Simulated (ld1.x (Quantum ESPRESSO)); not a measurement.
Pseudopotential generation, with input and output: Rh

Rhodium (Rh, Z = 45), core [Ar] 3d10, reference valence 4s2 4p6 4d8 5s1 5p0, valence charge 17. Level asked for: TM potential, PBEsol, scalar-relativistic, made with ld1.x (Quantum ESPRESSO) 7.5.

### Input file
```
 &input
   title='Rh', zed=45., rel=1, dft='PBESOL', iswitch=3,
   config='[Kr] 4d8 5s1 5p0',
   nld=3, rlderiv=1.90, eminld=-8.0, emaxld=5.0, deld=0.04
 /
 &inputp
   pseudotype=2, tm=.true., lloc=-1, rcloc=0.90,
   nlcc=.true., rcore=0.80,
   file_pseudopw='Rh.UPF', file_wfcaegen='ae.wfc', file_wfcncgen='nc.wfc', file_beta='beta', file_chi='chi'
 /
3
4S  1  0   2.00   0.00  1.70  1.70  0.0
4P  2  1   6.00   0.00  1.00  1.00  0.0
4D  3  2   8.00   0.00  1.75  1.75  0.0
 &test
   configts(1)='4s2 4p6 4d8 5s1 5p0'
 /
```

Hardware: 1 CPU thread, shared host.

Run as:
```bash
ld1.x < Rh.in > Rh.out
```

### Output
```
     Program LD1 v.7.5
     --------------------------- All-electron run ----------------------------

     Rh
     scalar relativistic calculation

     atomic number is 45.00
     dft =PBESOL   lsd =0 sic =0 latt =0  beta=0.20 tr2=1.0E-14
     Exchange-correlation= PBESOL
                           (   1   4  10   8   0   0   0)
     mesh =1233 r(mesh) =  98.82371 a.u. xmin = -7.00 dx = 0.01250
     1 Ry =  13.60569312 eV, c = 137.03599908

     n l     nl                  e(Ry)          e(Ha)          e(eV)
     1 0     1S 1( 2.00)     -1692.3408      -846.1704    -23025.4701
     2 0     2S 1( 2.00)      -245.3642      -122.6821     -3338.3503
     2 1     2P 1( 6.00)      -219.9373      -109.9687     -2992.3997
     3 0     3S 1( 2.00)       -43.8263       -21.9132      -596.2872
     3 1     3P 1( 6.00)       -35.4688       -17.7344      -482.5769
     4 0     4S 1( 2.00)        -6.0585        -3.0293       -82.4302
     4 1     4P 1( 6.00)        -3.7028        -1.8514       -50.3791
     3 2     3D 1(10.00)       -22.0950       -11.0475      -300.6180
     4 2     4D 1( 8.00)        -0.4375        -0.2188        -5.9529
     5 0     5S 1( 1.00)        -0.3179        -0.1589        -4.3251
     5 1     5P 1( 0.00)        -0.0585        -0.0292        -0.7959

     final scf error:  1.1E-15 reached in  31 iterations

     Etot =   -9563.456827 Ry,   -4781.728413 Ha, -130117.458778 eV

     Ekin =    9903.751052 Ry,    4951.875526 Ha,  134747.397586 eV
     Encl =  -23089.370755 Ry,  -11544.685378 Ha, -314146.892897 eV
     Eh   =    3894.323466 Ry,    1947.161733 Ha,   52984.969997 eV
     Exc  =    -272.160590 Ry,    -136.080295 Ha,   -3702.933464 eV

     normalization and overlap integrals

     s(1S/1S) =  1.000000  <r> =   0.0326  <r2> =    0.0014  r(max) =   0.0211
     s(2S/2S) =  1.000000  <r> =   0.1420  <r2> =    0.0238  r(max) =   0.1201
     s(2P/2P) =  1.000000  <r> =   0.1237  <r2> =    0.0187  r(max) =   0.0959
     s(3S/3S) =  1.000000  <r> =   0.3909  <r2> =    0.1749  r(max) =   0.3520
     s(3P/3P) =  1.000000  <r> =   0.3907  <r2> =    0.1774  r(max) =   0.3433
     s(4S/4S) =  1.000000  <r> =   0.9800  <r2> =    1.0893  r(max) =   0.8766
     s(4P/4P) =  1.000000  <r> =   1.0819  <r2> =    1.3439  r(max) =   0.9449
     s(3D/3D) =  1.000000  <r> =   0.3705  <r2> =    0.1641  r(max) =   0.2918
     s(4D/4D) =  1.000000  <r> =   1.5931  <r2> =    3.1778  r(max) =   1.1541
     s(5S/5S) =  1.000000  <r> =   3.2747  <r2> =   12.4536  r(max) =   2.6336
     s(5P/5P) =  1.000000  <r> =   5.2780  <r2> =   33.9225  r(max) =   3.8318

     ------------------------ End of All-electron run ------------------------

     --------------------- Generating NC pseudopotential ---------------------

      Generating local potential from pseudized AE potential:
      Matching radius rcloc =   0.9000

      Local pseudo, rcloc= 0.899 Estimated cut-off energy=    30.58 Ry

      Computing core charge for nlcc:

       r > 0.80 : true rho core
       r < 0.80 : rho core = a sin(br)/r    a=   9.13  b=   3.47

      Integrated core pseudo-charge :   3.49

      Wfc   4S  rcut= 1.679  Using Troullier-Martins method

      Wfc   4P  rcut= 0.993  Using Troullier-Martins method

      Wfc   4D  rcut= 1.765  Using Troullier-Martins method

       Warning: n=2, l=0 expected 1 nodes, found 2
       Setting wfc to zero for this iteration
       (This warning will only be printed once per wavefunction)

     ------------------- End of pseudopotential generation -------------------

     --------------------------- All-electron run ----------------------------

     Rh
     scalar relativistic calculation

     atomic number is 45.00
     dft =PBESOL   lsd =0 sic =0 latt =0  beta=0.20 tr2=1.0E-14
     Exchange-correlation= PBESOL
                           (   1   4  10   8   0   0   0)
     mesh =1233 r(mesh) =  98.82371 a.u. xmin = -7.00 dx = 0.01250
     1 Ry =  13.60569312 eV, c = 137.03599908

     n l     nl                  e(Ry)          e(Ha)          e(eV)
     1 0     1S 1( 2.00)     -1692.3408      -846.1704    -23025.4701
     2 0     2S 1( 2.00)      -245.3642      -122.6821     -3338.3503
     2 1     2P 1( 6.00)      -219.9373      -109.9687     -2992.3997
     3 0     3S 1( 2.00)       -43.8263       -21.9132      -596.2872
     3 1     3P 1( 6.00)       -35.4688       -17.7344      -482.5769
     4 0     4S 1( 2.00)        -6.0585        -3.0293       -82.4302
     4 1     4P 1( 6.00)        -3.7028        -1.8514       -50.3791
     3 2     3D 1(10.00)       -22.0950       -11.0475      -300.6180
     4 2     4D 1( 8.00)        -0.4375        -0.2188        -5.9529
     5 0     5S 1( 1.00)        -0.3179        -0.1589        -4.3251
     5 1     5P 1( 0.00)        -0.0585        -0.0292        -0.7959

     final scf error:  1.1E-15 reached in  31 iterations

     Etot =   -9563.456827 Ry,   -4781.728413 Ha, -130117.458778 eV

     Ekin =    9903.751052 Ry,    4951.875526 Ha,  134747.397586 eV
     Encl =  -23089.370755 Ry,  -11544.685378 Ha, -314146.892897 eV
     Eh   =    3894.323466 Ry,    1947.161733 Ha,   52984.969997 eV
     Exc  =    -272.160590 Ry,    -136.080295 Ha,   -3702.933464 eV

     normalization and overlap integrals

     s(1S/1S) =  1.000000  <r> =   0.0326  <r2> =    0.0014  r(max) =   0.0211
     s(2S/2S) =  1.000000  <r> =   0.1420  <r2> =    0.0238  r(max) =   0.1201
     s(2P/2P) =  1.000000  <r> =   0.1237  <r2> =    0.0187  r(max) =   0.0959
     s(3S/3S) =  1.000000  <r> =   0.3909  <r2> =    0.1749  r(max) =   0.3520
     s(3P/3P) =  1.000000  <r> =   0.3907  <r2> =    0.1774  r(max) =   0.3433
     s(4S/4S) =  1.000000  <r> =   0.9800  <r2> =    1.0893  r(max) =   0.8766
     s(4P/4P) =  1.000000  <r> =   1.0819  <r2> =    1.3439  r(max) =   0.9449
     s(3D/3D) =  1.000000  <r> =   0.3705  <r2> =    0.1641  r(max) =   0.2918
     s(4D/4D) =  1.000000  <r> =   1.5931  <r2> =    3.1778  r(max) =   1.1541
     s(5S/5S) =  1.000000  <r> =   3.2747  <r2> =   12.4536  r(max) =   2.6336
     s(5P/5P) =  1.000000  <r> =   5.2780  <r2> =   33.9225  r(max) =   3.8318

     ------------------------ End of All-electron run ------------------------

     Computing logarithmic derivative in   1.89100

       Warning: n=1, l=0 expected 0 nodes, found 1
       Setting wfc to zero for this iteration
       (This warning will only be printed once per wavefunction)

       Warning: n=3, l=2 expected 0 nodes, found 1
       Setting wfc to zero for this iteration
       (This warning will only be printed once per wavefunction)

 %%%%%%%%%%%%%%%%%%%%%%%%%%%%%%%%%%%%%%%%%%%%%%%%%%%%%%%%%%%%%%%%%%%%%%%%%%%%%%
     Error in routine run_pseudo (1):
     Errors in PS-KS equation
 %%%%%%%%%%%%%%%%%%%%%%%%%%%%%%%%%%%%%%%%%%%%%%%%%%%%%%%%%%%%%%%%%%%%%%%%%%%%%%

     stopping ...
```

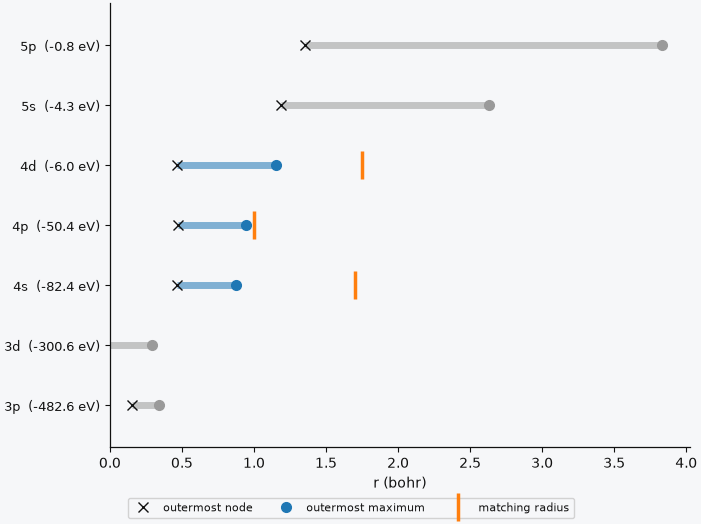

*Outer shells of the all-electron reference atom: each bar runs from the outermost node (or the nucleus) to the outermost maximum of u(r); the tick is the radius chosen for the pseudo-wave. Shells without a tick have no pseudo-wave of their own. Levels, nodes and maxima are from ld1.x, scalar-relativistic.*

- Radii against the shells: 4s: 1.70 bohr, outside the maximum; 4p: 1.00 bohr, outside the maximum; 4d: 1.75 bohr, outside the maximum.

### What the run reported

| quantity | value |
| --- | --- |
| outcome | ended with an error |
| wall time | 0.55 s |

### Diagnosis

The generator stopped with the message “run_pseudo: Errors in PS-KS equation”. In words: the pseudo-atom solver did not find the valence states with the expected number of nodes, which is the usual sign of a ghost state.
